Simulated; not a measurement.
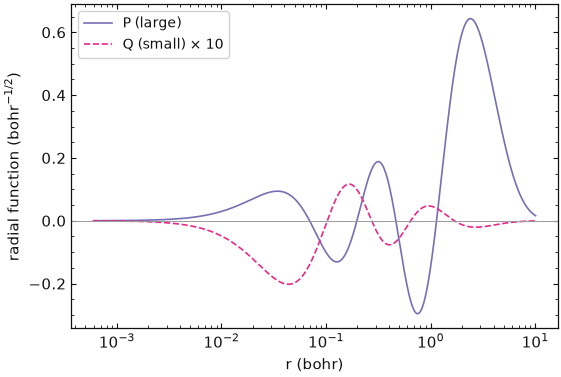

A free Po atom in the configuration [Xe] 4f14 5d10 6s2 6p4 (6p1/2: 2, 6p3/2: 2). Level of theory: Dirac Kohn-Sham, BLYP, spin-unpolarised, spherical densities, point nucleus. Computed with the in-house radial solver.

```
Z 84
configuration [Hg] 6p4
relativity Dirac
functional b88,lyp
spin unpolarised
j_filling energy
nucleus point
c 137.035999084
```

The plot shows the large and small radial components of the 6p3/2 spinor.

**Describe it and give its main numbers.**

The spinor has κ = −2: the large component has l = 1 and 4 radial nodes (r = 0.0697, 0.198, 0.466 and 1.14 bohr), the small one has l = 2. The small component carries 0.0059 % of the norm; ⟨r⟩ = 3.01 bohr and the eigenvalue is −4.62 eV.

Timing: the run behind this needed 0.25 s (wall time) on one thread (processor not recorded).
